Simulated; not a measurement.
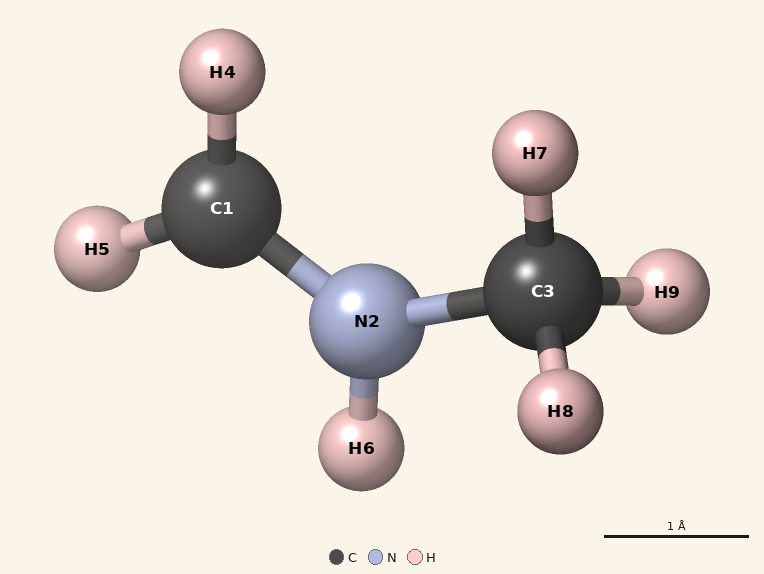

Numbered structure. The species has charge +1 and is a spin singlet. The geometry was computed by an optimisation with PBE-D4/def2-SVP. No frequency run is at hand to confirm it as a minimum.

Estimate the angles N2–C1–H4, N2–C1–H5, C1–N2–C3, C1–N2–H6, C3–N2–H6, N2–C3–H7, N2–C3–H8.

```json
{"angle": "N2–C1–H4", "degrees": "119.6"}
{"angle": "N2–C1–H5", "degrees": "119.7"}
{"angle": "C1–N2–C3", "degrees": "127.1"}
{"angle": "C1–N2–H6", "degrees": "117.5"}
{"angle": "C3–N2–H6", "degrees": "115.5"}
{"angle": "N2–C3–H7", "degrees": "110.0"}
{"angle": "N2–C3–H8", "degrees": "108.7"}
```

Timing: the run behind this (9 atoms in its input) needed 7.5 s (wall time) on 2 threads of Arm Neoverse V2. The host was shared with other jobs. The program was a development build.
